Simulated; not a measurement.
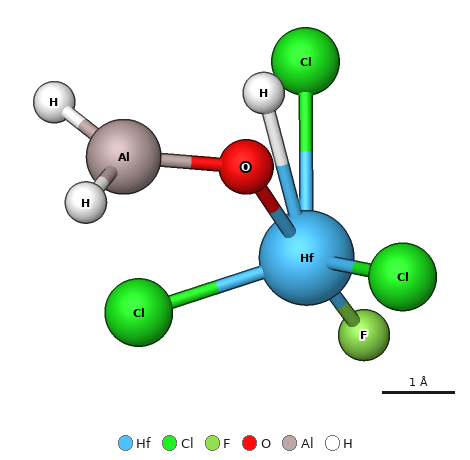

The input geometry (ball-and-stick view, seen at a tilt). Sticks mark near contacts. Bond lengths as drawn: Al–H 1.56 Å, Al–O 1.78 Å, Cl–Hf 2.52 to 2.87 Å, F–Hf 1.98 Å, Hf–O 2.37 Å and H–Hf 2.55 Å.

**AlHfH3Cl3OF: geometry relaxation**

- system: AlHfH3Cl3OF
- method: RHF/def2-SVP

The input holds or restrains some coordinates. It belongs to a series of runs on one base structure; here: pulled along the bonds that form and break, towards end A.

Log
```
The last accepted step is kept in [file] (removed where the run ends without a failure and the disk answers)
Engine: dft, x86_64-unknown-linux-gnu
Functional definition: HF
  exchange = exact_x
  correlation = 0
1466 factors; integrals over basis functions are off by at most 5.2e-4 eV
mean field evaluation 1: about -50157.9767 eV, gradient 5.6e1 eV
mean field evaluation 2: about -50158.1171 eV, gradient 5.6e1 eV
mean field evaluation 4: about -50165.5281 eV, gradient 3.0e0 eV
mean field evaluation 8: about -50165.6051 eV, gradient 4.9e-1 eV
mean field -50165.60672834 eV, -1843.5520437970 hartree, gradient 3.0e-5 eV, S^2 0.000000; 0 other end points of the search recorded, 0 dependent functions left out
the calculation of the forces begins
reference -50165.60672834 eV, -1843.5520437970 hartree; 48, 48 occupied and 99, 99 virtual orbitals, 1466 factors
relax step   1: F+E_penalty+E_count = -50165.60672834 eV  Δ(F+E_penalty+E_count) = +0.000e0 eV  max|allowed force component| = 5.171e0 eV/Å  E_restraint = 25.55650212 eV  max|allowed force component, restraints' pulls added| = 2.552e1 eV/Å  Δτ_max = 0.0000 Å  (40 SCF iters, accepted)
  distance Hf 0 - O 5 = 2.3700 Å
  distance H 9 - Cl 1 = 1.7962 Å
  distance Hf 0 - Cl 1 = 2.8700 Å
  distance H 9 - O 5 = 1.4255 Å
these checks for a lower state are left out or cut short: starts, cluster_reference, orbital_swaps, neighbouring_geometries, increment
1466 factors; integrals over basis functions are off by at most 5.8e-4 eV
mean field evaluation 16: about -50166.2559 eV, gradient 3.2e0 eV
mean field -50166.58779742 eV, -1843.5880974206 hartree, gradient 1.4e-5 eV, S^2 0.000000; 0 other end points of the search recorded, 0 dependent functions left out
[... from here on the field's lines of each further geometry are left out, up to the last ...]
relax step   2: F+E_penalty+E_count = -50166.58779742 eV  Δ(F+E_penalty+E_count) = -9.811e-1 eV  max|allowed force component| = 5.571e0 eV/Å  E_restraint = 11.57589846 eV  max|allowed force component, restraints' pulls added| = 1.669e1 eV/Å  Δτ_max = 0.1936 Å  (42 SCF iters, accepted)
relax step   3: F+E_penalty+E_count = -50167.51490456 eV  Δ(F+E_penalty+E_count) = -9.271e-1 eV  max|allowed force component| = 4.985e0 eV/Å  E_restraint = 4.01557159 eV  max|allowed force component, restraints' pulls added| = 8.549e0 eV/Å  Δτ_max = 0.1948 Å  (37 SCF iters, accepted)
relax step   4: F+E_penalty+E_count = -50168.16542630 eV  Δ(F+E_penalty+E_count) = -6.505e-1 eV  max|allowed force component| = 3.510e0 eV/Å  E_restraint = 0.79342716 eV  max|allowed force component, restraints' pulls added| = 4.925e0 eV/Å  Δτ_max = 0.1948 Å  (37 SCF iters, accepted)
relax step   5: F+E_penalty+E_count = -50168.81659620 eV  Δ(F+E_penalty+E_count) = -6.512e-1 eV  max|allowed force component| = 2.090e0 eV/Å  E_restraint = 0.10771382 eV  max|allowed force component, restraints' pulls added| = 1.347e0 eV/Å  Δτ_max = 0.1918 Å  (42 SCF iters, accepted)
relax step   6: F+E_penalty+E_count = -50168.98752412 eV  Δ(F+E_penalty+E_count) = -1.709e-1 eV  max|allowed force component| = 1.572e0 eV/Å  E_restraint = 0.06411851 eV  max|allowed force component, restraints' pulls added| = 7.647e-1 eV/Å  Δτ_max = 0.1958 Å  (38 SCF iters, accepted)
relax step   7: F+E_penalty+E_count = -50169.05764901 eV  Δ(F+E_penalty+E_count) = -7.012e-2 eV  max|allowed force component| = 1.498e0 eV/Å  E_restraint = 0.05829600 eV  max|allowed force component, restraints' pulls added| = 3.130e-1 eV/Å  Δτ_max = 0.1535 Å  (38 SCF iters, accepted)
relax step   8: F+E_penalty+E_count = -50169.10303371 eV  Δ(F+E_penalty+E_count) = -4.538e-2 eV  max|allowed force component| = 1.497e0 eV/Å  E_restraint = 0.05515548 eV  max|allowed force component, restraints' pulls added| = 1.569e-1 eV/Å  Δτ_max = 0.1994 Å  (38 SCF iters, accepted)
the calculation of the forces begins
reference -50169.12122373 eV, -1843.6811991204 hartree; 48, 48 occupied and 99, 99 virtual orbitals, 1467 factors
relax step   9: F+E_penalty+E_count = -50169.12122373 eV  Δ(F+E_penalty+E_count) = -1.819e-2 eV  max|allowed force component| = 1.500e0 eV/Å  E_restraint = 0.05809135 eV  max|allowed force component, restraints' pulls added| = 9.106e-2 eV/Å  Δτ_max = 0.1427 Å  (39 SCF iters, accepted)
  distance Hf 0 - O 5 = 3.2504 Å
  distance H 9 - Cl 1 = 2.5765 Å
  distance Hf 0 - Cl 1 = 2.4780 Å
  distance H 9 - O 5 = 0.9689 Å
1467 factors; integrals over basis functions are off by at most 1.0e-3 eV
mean field evaluation 96: about -50169.0941 eV, gradient 1.6e0 eV
```

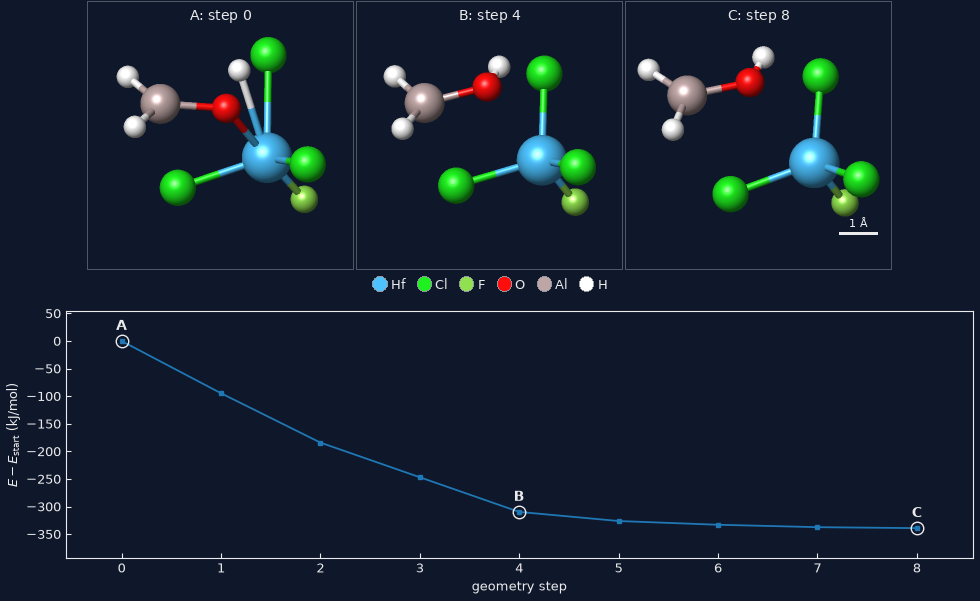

Frames of the restrained relaxation (ball-and-stick view, seen at a tilt) above the curves, on which the letters mark them (the first geometry is step 0 here and step 1 in the log).

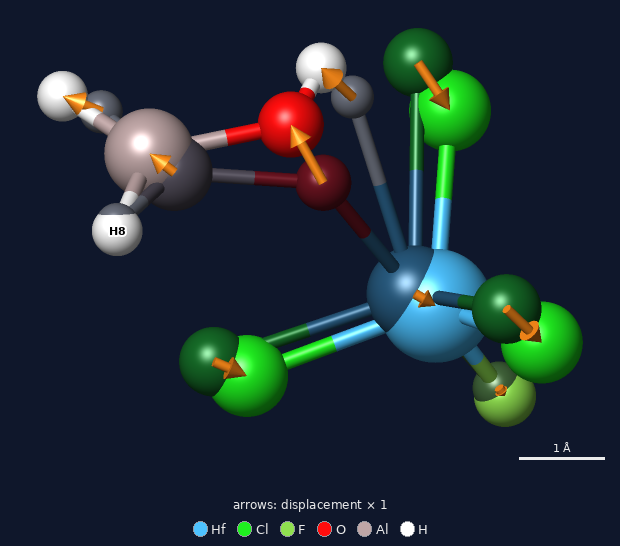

Start (faint) and end (solid) with the displacements as orange arrows, at true length (ball-and-stick view, seen at a tilt). The two geometries are laid on each other by the best rigid fit. After 8 geometry steps the energy has fallen by 339.1 kJ/mol. Largest force component: 5.2 eV/Å at the start, 1.5 eV/Å at the end. The atom that moves furthest after the best rigid fit is O6 (0.79 Å). By element the largest moves are O 0.79 Å, Cl 0.68 Å, H 0.64 Å, Al 0.37 Å, Hf 0.29 Å, F 0.13 Å. Distances before and after: Hf1–O6 2.370 → 3.250 Å, Hf1–H10 2.546 → 3.327 Å, O6–H10 1.425 → 0.969 Å, Hf1–Cl2 2.870 → 2.478 Å. New bonds form: O6–H10 (1.43 → 0.97 Å). Bonds break: Hf1–O6 (2.37 → 3.25 Å). Among the angles that change: Cl2–Hf1–Cl3 109.5° → 115.3°, Cl3–Hf1–F4 109.5° → 103.8°, H8–Al7–H9 120.0° → 125.1°. (Atoms are counted from 1 in the order of the input.)

```
mean field -50169.12122373 eV, -1843.6811991204 hartree, gradient 1.1e-5 eV, S^2 0.000000; 1 other end points of the search recorded, 0 dependent functions left out
the calculation of the forces begins
reference -50169.12122373 eV, -1843.6811991204 hartree; 48, 48 occupied and 99, 99 virtual orbitals, 1467 factors
Total energy: -50169.12122373 eV, -1843.6811991204 hartree
Atom 0 at     0.019686     0.259436    -0.099914 Å, force     0.247235    -0.404354     1.499945 eV/Å
Atom 1 at     0.006776     0.430980     2.372154 Å, force    -0.077131     0.113545    -1.224534 eV/Å
Atom 2 at     2.108137     0.610749    -1.120752 Å, force     0.013351    -0.008958    -0.003079 eV/Å
Atom 3 at    -1.017610     1.721938    -0.681126 Å, force    -0.022621     0.004536     0.002389 eV/Å
Atom 4 at    -1.154378    -1.639615    -0.939984 Å, force    -0.004472     0.004218     0.001359 eV/Å
Atom 5 at     1.301980    -2.345565     1.361220 Å, force    -0.517870     1.013195     0.819084 eV/Å
Atom 6 at     0.608625    -3.868247     0.955957 Å, force     0.070797     0.018072    -0.039072 eV/Å
Atom 7 at     1.204438    -4.589178    -0.304335 Å, force    -0.027400     0.023119     0.026081 eV/Å
Atom 8 at    -0.497840    -4.465888     1.903043 Å, force     0.020625     0.012482    -0.010731 eV/Å
Atom 9 at     1.148586    -1.871710     2.192337 Å, force     0.297487    -0.775854    -1.071441 eV/Å
Dipole moment:     0.018740    -0.189264     0.158917 e Å
```

Trajectory as extended XYZ (Å, eV, eV/Å), 9 frames, from step=1 to step=9
```
10
Properties=species:S:1:pos:R:3:forces:R:3 step=1 energy=-50165.60673
Hf    0.0000    0.0000    0.0000    2.6973  -2.0375   0.3384
Cl    0.0000    0.0000    2.8700    0.2138  -0.3716  -2.4978
Cl    2.3764    0.0000   -0.8392   -2.0426   1.3791  -0.1233
F    -0.9326    1.6157   -0.6593    0.9555  -1.7811   0.8029
Cl   -1.1869   -2.0563   -0.8392   -0.1289   1.4638  -0.0164
O     1.2370   -1.8784    0.7473   -3.1916   1.9757   5.1713
Al    0.6330   -3.5525    0.7770    0.0568   0.6944  -0.6821
H     1.2297   -4.6144   -0.1976    0.2471  -0.0221  -0.0579
H    -0.4931   -3.9578    1.7776    0.0260   0.0776   0.3940
H     0.8649   -1.3134    2.0020    1.1665  -1.3785  -3.3291
10
Properties=species:S:1:pos:R:3:forces:R:3 step=2 energy=-50166.58780
Hf   -0.0584    0.1063    0.0334    3.4170  -3.6979   1.3573
Cl   -0.0649    0.0981    2.8271   -0.2320   0.3250  -2.8091
Cl    2.3527    0.0142   -0.8390   -2.4943   1.1944   0.2553
F    -0.9339    1.6167   -0.6582   -0.1072   0.0842   0.0074
Cl   -1.1869   -2.0384   -0.8381    0.2831   1.7994   0.3399
O     1.3059   -1.9740    0.8766   -3.0637   3.7129   5.5712
Al    0.6249   -3.5673    0.7720   -0.2414  -0.2522  -0.3276
H     1.2327   -4.6157   -0.1989    0.2205  -0.0656  -0.1976
H    -0.4934   -3.9577    1.7819   -0.0835  -0.0051   0.3357
H     0.9497   -1.4393    1.8818    2.3014  -3.0951  -4.5325
10
Properties=species:S:1:pos:R:3:forces:R:3 step=3 energy=-50167.51491
Hf   -0.1041    0.1908    0.0704    3.9785  -4.9850   1.8856
Cl   -0.1279    0.1942    2.7558   -0.2316   0.3494  -2.8661
Cl    2.3139    0.0286   -0.8312   -2.6402   1.1005   0.4923
F    -0.9441    1.6334   -0.6650   -0.9782   1.5939  -0.7227
Cl   -1.1785   -2.0104   -0.8294    0.4572   1.9208   0.5533
O     1.3643   -2.0571    0.9936   -1.4121   2.0995   1.7484
Al    0.6182   -3.5800    0.7706   -0.3422  -0.7103  -0.2653
H     1.2351   -4.6165   -0.2029    0.1722  -0.0866  -0.2707
H    -0.4959   -3.9588    1.7857   -0.1909  -0.0695   0.2944
H     1.0473   -1.5814    1.7911    1.1871  -1.2127  -0.8493
10
Properties=species:S:1:pos:R:3:forces:R:3 step=4 energy=-50168.16543
Hf   -0.1099    0.2305    0.0807    2.7161  -3.5097   1.1060
Cl   -0.1849    0.2829    2.6310   -0.0960   0.1918  -2.2307
Cl    2.2173    0.0719   -0.8120   -2.0567   0.8806   0.4650
F    -0.9710    1.6762   -0.6819   -0.5827   0.9240  -0.3923
Cl   -1.1591   -1.9358   -0.8036    0.4465   1.5776   0.5519
O     1.4727   -2.1907    1.0852   -0.6484   1.0721   0.1129
Al    0.6005   -3.6189    0.7603   -0.0797  -0.6170   0.0146
H     1.2389   -4.6273   -0.2190    0.0561  -0.2069  -0.3948
H    -0.5066   -3.9654    1.7952   -0.3076  -0.1066   0.1677
H     1.1305   -1.6807    1.8026    0.5522  -0.2059   0.5998
10
Properties=species:S:1:pos:R:3:forces:R:3 step=5 energy=-50168.81660
Hf   -0.0790    0.2185   -0.0094   -0.0845  -0.9441   2.0897
Cl   -0.2042    0.3214    2.4672    0.0225   0.0854  -1.3979
Cl    2.0718    0.1968   -0.8065    0.7764   0.4349  -0.5145
F    -0.9928    1.7066   -0.6932   -0.2533   0.3819  -0.2616
Cl   -1.1245   -1.8086   -0.7536   -0.1795   0.0444  -0.1517
O     1.5482   -2.2955    1.1901   -0.8920   0.7913   0.2785
Al    0.6036   -3.6791    0.7846    0.3190  -0.1592   0.3251
H     1.2225   -4.6492   -0.2657   -0.0932  -0.0591  -0.2386
H    -0.5471   -3.9914    1.7988   -0.2002  -0.1256  -0.0332
H     1.2299   -1.7767    1.9263    0.5848  -0.4499  -0.0957
10
Properties=species:S:1:pos:R:3:forces:R:3 step=6 energy=-50168.98752
Hf   -0.0714    0.2506   -0.0506    0.3432  -1.0629   1.5715
Cl   -0.1460    0.2841    2.4236   -0.0939   0.2794  -1.2874
Cl    2.0974    0.3570   -0.9161    0.0569   0.2523  -0.1610
F    -1.0207    1.7294   -0.7353   -0.0951   0.0858  -0.0232
Cl   -1.1566   -1.7665   -0.8028    0.0298   0.3165  -0.0272
O     1.4997   -2.2889    1.2483   -0.9392   0.6411   1.1245
Al    0.6344   -3.7431    0.8647    0.1651   0.2220  -0.0798
H     1.1949   -4.6366   -0.3024   -0.0587   0.0445   0.0664
H    -0.5723   -4.0745    1.8145    0.0039  -0.1488   0.0163
H     1.2690   -1.8686    2.0946    0.5880  -0.6300  -1.2001
10
Properties=species:S:1:pos:R:3:forces:R:3 step=7 energy=-50169.05765
Hf   -0.0428    0.2635   -0.0697    0.1852  -0.6894   1.4984
Cl   -0.1272    0.3076    2.4057   -0.0489   0.2190  -1.2413
Cl    2.1020    0.4659   -0.9867    0.0951   0.1360  -0.1086
F    -1.0053    1.7601   -0.7001   -0.0248   0.0110   0.0239
Cl   -1.2062   -1.6541   -0.8948    0.0269   0.1024  -0.0155
O     1.4389   -2.3129    1.2517   -0.8004   0.7541   1.0447
Al    0.6552   -3.8199    0.9245    0.0679   0.1284  -0.1468
H     1.2246   -4.6905   -0.2573   -0.0491   0.0595   0.0924
H    -0.5402   -4.2047    1.8738    0.0549  -0.0845  -0.0042
H     1.2294   -1.8721    2.0916    0.4933  -0.6366  -1.1430
10
Properties=species:S:1:pos:R:3:forces:R:3 step=8 energy=-50169.10303
Hf    0.0051    0.2615   -0.0968    0.2237  -0.3862   1.4966
Cl   -0.0603    0.3479    2.3799   -0.0376   0.1767  -1.2471
Cl    2.1069    0.6391   -1.0855   -0.0157  -0.0136   0.0102
F    -1.0224    1.7388   -0.6668    0.0020  -0.0661   0.0298
Cl   -1.1523   -1.6389   -0.9521   -0.0004   0.0039  -0.0361
O     1.3581   -2.3474    1.3018   -0.4729   1.0210   0.8777
Al    0.6190   -3.8601    0.9498    0.0122   0.0047  -0.0184
H     1.1991   -4.6811   -0.2517   -0.0175   0.0146  -0.0159
H    -0.5269   -4.3270    1.9183   -0.0133  -0.0677  -0.0033
H     1.2022   -1.8898    2.1418    0.3195  -0.6873  -1.0934
10
Properties=species:S:1:pos:R:3:forces:R:3 step=9 energy=-50169.12122
Hf    0.0197    0.2594   -0.0999    0.2472  -0.4044   1.4999
Cl    0.0068    0.4310    2.3722   -0.0771   0.1135  -1.2245
Cl    2.1081    0.6107   -1.1208    0.0134  -0.0090  -0.0031
F    -1.0176    1.7219   -0.6811   -0.0226   0.0045   0.0024
Cl   -1.1544   -1.6396   -0.9400   -0.0045   0.0042   0.0014
O     1.3020   -2.3456    1.3612   -0.5179   1.0132   0.8191
Al    0.6086   -3.8682    0.9560    0.0708   0.0181  -0.0391
H     1.2044   -4.5892   -0.3043   -0.0274   0.0231   0.0261
H    -0.4978   -4.4659    1.9030    0.0206   0.0125  -0.0107
H     1.1486   -1.8717    2.1923    0.2975  -0.7759  -1.0714
```

The run was set up as follows.

Input file
```yaml
crystal:
  periodic: [false, false, false]
  atoms:
    - { symbol: Hf, position_ang: [0.0, 0.0, 0.0] }
    - { symbol: Cl, position_ang: [0.0, 0.0, 2.87] }
    - { symbol: Cl, position_ang: [2.3764, 0.0, -0.8392] }
    - { symbol: F, position_ang: [-0.9326, 1.6157, -0.6593] }
    - { symbol: Cl, position_ang: [-1.1869, -2.0563, -0.8392] }
    - { symbol: O, position_ang: [1.237, -1.8784, 0.7473] }
    - { symbol: Al, position_ang: [0.633, -3.5525, 0.777] }
    - { symbol: H, position_ang: [1.2297, -4.6144, -0.1976] }
    - { symbol: H, position_ang: [-0.4931, -3.9578, 1.7776] }
    - { symbol: H, position_ang: [0.8649, -1.3134, 2.002] }
basis:
  gaussian: { orbitals: def2-SVP }
hamiltonian:
  xc: hf
relax:
  f_tol: 0.15
  max_steps: 25
  restrain:
    - { distance: [0, 5], at: 3.27, k: 30.0 }
    - { distance: [9, 1], at: 2.57, k: 30.0 }
    - { distance: [0, 1], at: 2.52, k: 30.0 }
    - { distance: [9, 5], at: 1.01, k: 30.0 }
```

Command:
```bash
dft run input.yaml --threads 4 --pin off --max-ram 5120MiB --backend cpu --events-out ev --progress --plain --runs-dir out
```

Results in brief

| quantity | value |
| --- | --- |
| outcome | converged under the restraints of the input |
| total energy | −50169.1212 eV |
| mean-field energy | −50169.1212 eV |
| largest force (length of the vector) at the end, held atoms and coordinates included | 1.573 eV/Å |
| hardware | 4 threads of Intel Xeon (Granite Rapids), 32 GiB of memory available, shared host |
| wall time | 16 s (CPU time 54 s) |
| peak memory | 0.47 GiB |
